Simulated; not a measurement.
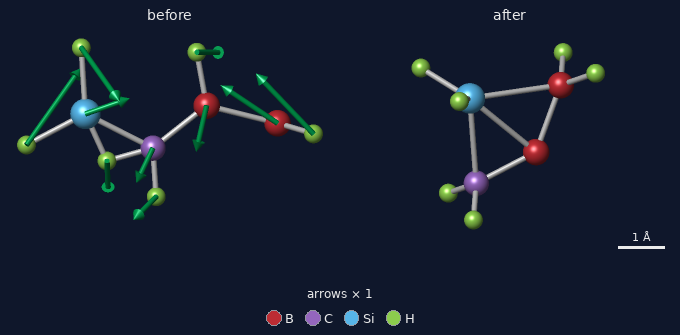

The structure of CH₆B₂Si before (left) and after (right) a relaxation, at one scale. The green arrows give the displacements, at their true length.

A ball-and-stick model, seen face on.



Computed with RKS PBE-D4/def2-SVP. (force threshold 0.03 eV/Å; at most 250 steps)

Question: What changed between the two?

Answer: An H atom moves most after the best rigid fit: 2.21 Å. Largest moves by element: H 2.21 Å, B 1.56 Å, Si 1.07 Å, C 0.87 Å. Some distances before and after: B–Si 4.330 → 2.128 Å, H–Si 1.181 → 2.667 Å, B–H 2.429 → 1.228 Å, B–H 1.214 → 2.398 Å. New bonds form, among them: B–H (2.43 → 1.23 Å), B–Si (4.33 → 2.13 Å). Bonds break, among them: B–H (1.21 → 2.40 Å), H–Si (1.18 → 2.67 Å). Among the angles between lasting bonds that change: Si–C–H 42.9° → 114.9°, B–C–Si 115.1° → 71.5°, B–C–H 157.2° → 117.9°. Among other motions, torsion angles change about B–B by about 160°. Over 44 accepted moves (48 points after the start) the energy falls by 807.8 kJ/mol. The largest force component goes from 15 to 0.022 eV/Å. The line search rejected the trial steps at points 8, 24, 43, 45 of the run, counted from 0. The forces were under the threshold at step 14 (counted from 0), but the run went on from there. The run took 71 s on 2 threads of Arm Neoverse V2 (shared host).
